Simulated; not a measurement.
# CH6AlCl: the cost of one run

Method: RKS PBE-D4/6-31G*.

## (1) Starting point

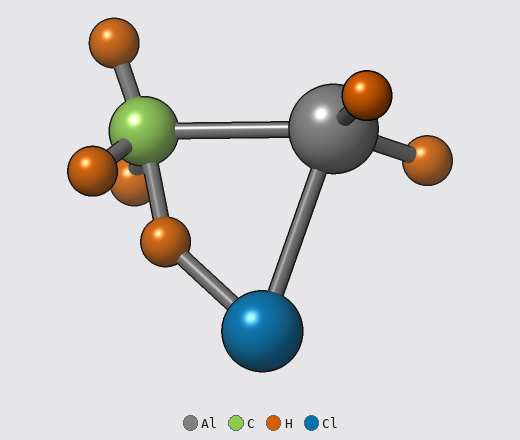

The starting structure, seen from a chosen angle (aluminium grey, carbon green, hydrogen orange, chlorine blue).

As a file:

```xyz
9

Al    0.0000    0.0000    0.0000
C     0.0000    0.0000    2.3200
H    -0.9996   -0.3092    2.6905
H     0.7676   -0.7111    2.6905
H     0.2320    1.0203    2.6905
H     1.3510    0.0000   -0.7800
H    -1.3510    0.0000   -0.7800
Cl   -0.3240   -2.3790    0.7978
H    -0.1783   -1.3093    2.0150
```

## (2) A restrained relaxation towards end A

Springs on the bonds that form and break draw the guess towards this end; the thresholds are loose.

input.yaml

```yaml
crystal:
  periodic: [false, false, false]
  atoms:
    - { symbol: Al, position_ang: [0.0, 0.0, 0.0] }
    - { symbol: C, position_ang: [0.0, 0.0, 2.32] }
    - { symbol: H, position_ang: [-0.9996, -0.3092, 2.6905] }
    - { symbol: H, position_ang: [0.7676, -0.7111, 2.6905] }
    - { symbol: H, position_ang: [0.232, 1.0203, 2.6905] }
    - { symbol: H, position_ang: [1.351, 0.0, -0.78] }
    - { symbol: H, position_ang: [-1.351, 0.0, -0.78] }
    - { symbol: Cl, position_ang: [-0.324, -2.379, 0.7978] }
    - { symbol: H, position_ang: [-0.1783, -1.3093, 2.015] }
basis:
  gaussian: { orbitals: "6-31G*" }
hamiltonian:
  xc: pbe
  dispersion: d4
relax:
  f_tol: 0.15
  max_steps: 25
  restrain:
    - { distance: [0, 7], at: 3.43, k: 30.0 }
    - { distance: [8, 1], at: 2.31, k: 30.0 }
    - { distance: [0, 1], at: 1.97, k: 30.0 }
    - { distance: [8, 7], at: 1.37, k: 30.0 }
```

Launch:

```sh
> dft run input.yaml --threads 1 --pin off --max-ram 2048MiB --backend cpu --events-out ev --progress --plain --runs-dir out
```

Q: Estimate wall time and peak memory on 1 thread of Arm Neoverse V2, shared host.

About 15 s, with a peak of 0.13 GiB.
